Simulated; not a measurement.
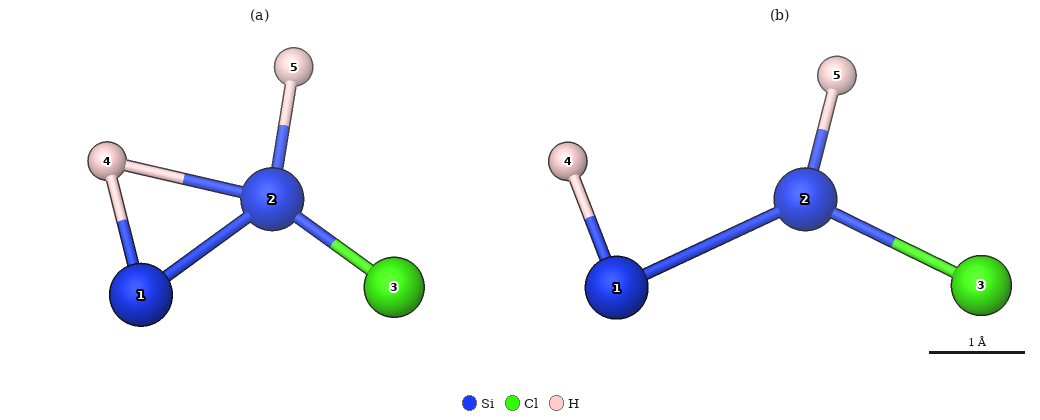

The structure of Si2H2Cl (multiplicity 2) before (left) and after (right) a relaxation, at one scale.

Style: ball-and-stick. Shown at a tilt.

The calculation used UKS PBE-D4/def2-SVP.

Input file:
```yaml
crystal:
  periodic: [false, false, false]
  atoms:
    - {symbol: Si, position_ang: [-0.563603, 0.567814, -1.340054]}
    - {symbol: Si, position_ang: [0.281338, -0.032179, 0.163103]}
    - {symbol: Cl, position_ang: [1.822354, 0.380015, -0.129065]}
    - {symbol: H, position_ang: [-1.459127, -0.145423, -0.215174]}
    - {symbol: H, position_ang: [-0.080962, -0.770227, 1.521190]}
basis:
  gaussian: {orbitals: def2-SVP}
magnetization: {spin_polarized: true, initial_magnetization: 1}
hamiltonian: {xc: pbe, dispersion: d4}
relax: {f_tol: 0.03, max_steps: 250}
```

Run as
```bash
dft run in.yaml --threads 2 --pin off --events-out ev --progress --plain --max-ram 4352MiB
```

### What changed between the two?

Cl3 moves most after the best rigid fit: 0.71 Å. By element the largest moves are Cl 0.71 Å, H 0.63 Å, Si 0.47 Å. Among the contacts that change: Si1–Cl3 2.682 → 3.856 Å, Si2–H4 1.785 → 2.533 Å, Si1–Si2 1.826 → 2.291 Å, Si2–Cl3 1.622 → 2.082 Å. Among the angles between lasting bonds that change: Si1–Si2–Cl3 102.0° → 123.7°, Si2–Si1–H4 62.3° → 79.8°, Cl3–Si2–H5 119.3° → 104.1°. Over 9 geometry steps the energy falls by 7.673 eV. Largest force component: 26 eV/Å at the start, 0.0044 eV/Å at the end.

The run behind this (5 atoms in its input) took 18 s of wall time on 2 threads of Arm Neoverse V2. The host was shared, and the program was a development build.
